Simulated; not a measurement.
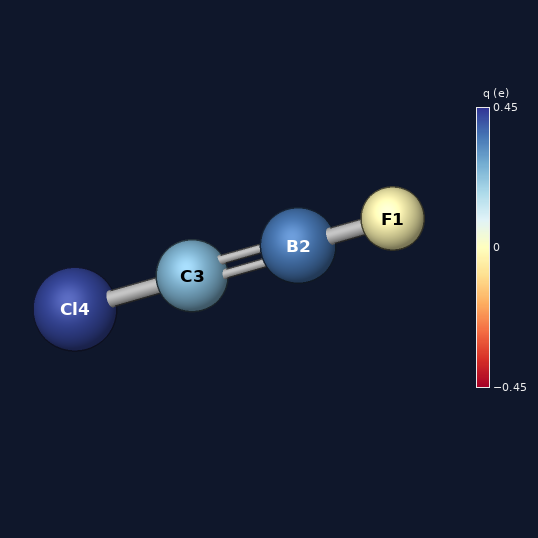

Atoms are coloured by their Mulliken charges. The species has charge +1 and is a spin singlet. The geometry was computed by an optimisation with PBE0-D4/def2-TZVP. No frequency run is at hand to confirm it as a minimum. Level of theory: RKS PBE0-D4/def2-TZVP.

List the Mulliken charges.

| atom | value (e) |
| --- | --- |
| F1 | −0.02 |
| B2 | 0.35 |
| C3 | 0.24 |
| Cl4 | 0.42 |

Mulliken values depend strongly on the basis set and can even reverse the polarity of a bond.

The PBE0-D4/def2-TZVP relaxation behind this (4 atoms in its input) took 41 s on 2 threads of AMD EPYC 9R45. The host was shared, and the program was a development build.
